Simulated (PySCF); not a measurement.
# CH₈ClO₂Si₃ (SMILES [SiH2]CO[SiH2]O[SiH2]Cl) (doublet): what the fields show

```xyz
15

Si   -2.8034    0.6195    0.8326
C    -1.8758   -1.0013    0.4633
O    -0.5103   -0.7400    0.1963
Si    0.1826   -0.2105   -1.1527
O     1.7570   -0.0995   -0.7918
Si    2.9711    0.2620    0.1984
Cl    2.7627    2.1456    0.8415
H    -3.0399    1.4009   -0.3771
H    -2.1778    1.3735    1.9100
H    -1.8940   -1.6830    1.3182
H    -2.3190   -1.5281   -0.3875
H     0.1255   -1.1879   -2.2324
H    -0.2776    1.1207   -1.5423
H     2.9485   -0.6214    1.3546
H     4.1458    0.1575   -0.6530
```

Geometry: GFN2-xTB.

These are results of UKS B3LYP, pcH-1 on C Cl H O Si, non-relativistic, mean-field spin-orbit, GIAO (PySCF), not measurements.

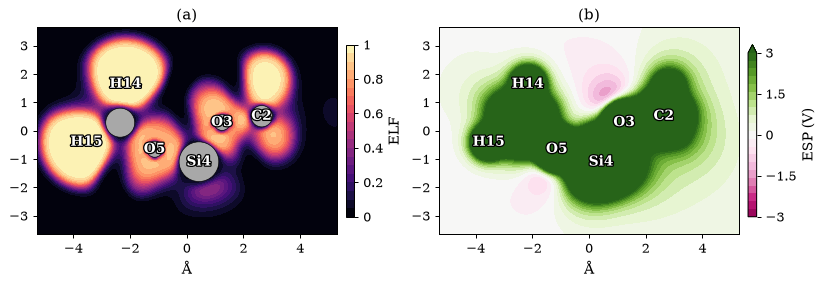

Figure 1. (a) ELF; (b) molecular electrostatic potential on the plane of atoms O3, Si4 and O5. Grey discs cover the atomic cores in the ELF map.

> Read the bonding off the picture.

- The plane passes through C, O, Si and H nuclei.
- C–O (1.42 Å): the ELF peaks at about 0.90 between the atoms; a shared but strongly polarised pair.
- Si–O (1.61 Å): the ELF peaks at about 0.85 between the atoms, as expected for a polar covalent bond.
- The ELF also peaks beside O5 and O3, away from the bonds: non-bonding electrons, paired or unpaired.
- In this plane, outside the dense part of the molecule, the potential is most negative (−1.4 V) near O3.

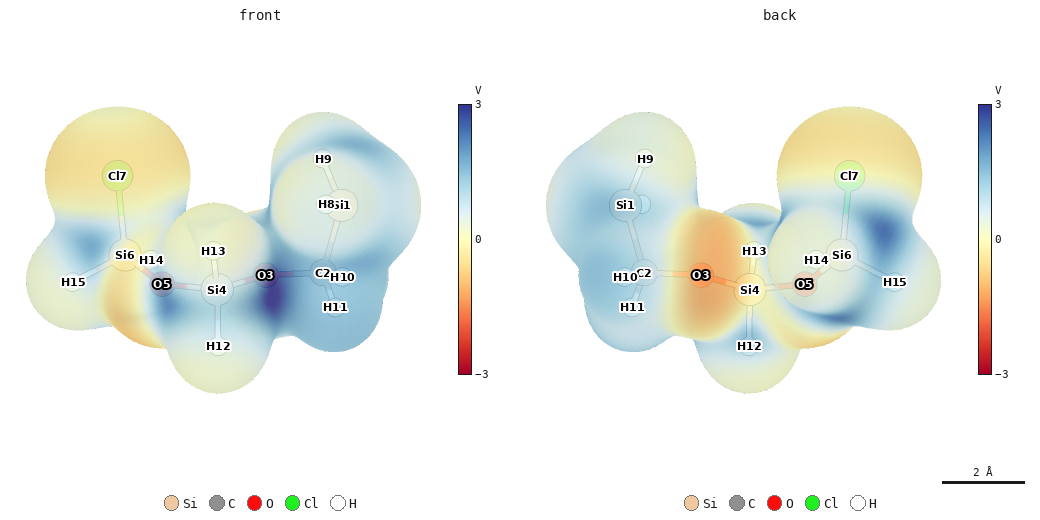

Figure 2. The electrostatic potential painted on the density surface at 0.004 e/bohr³, seen from the front and from behind; red is negative and blue positive.

> Where is the surface potential most negative and most positive?

The most negative region (about −1.1 V) lies over O3, the most positive (about +2.8 V) over Si4. O3 is a likely acceptor of a hydrogen bond.

The PySCF run behind this (15 atoms in its input) took 2.2 min of wall time on one thread of Arm Neoverse V1, with a peak memory of 1 GiB. The host was shared with other jobs.
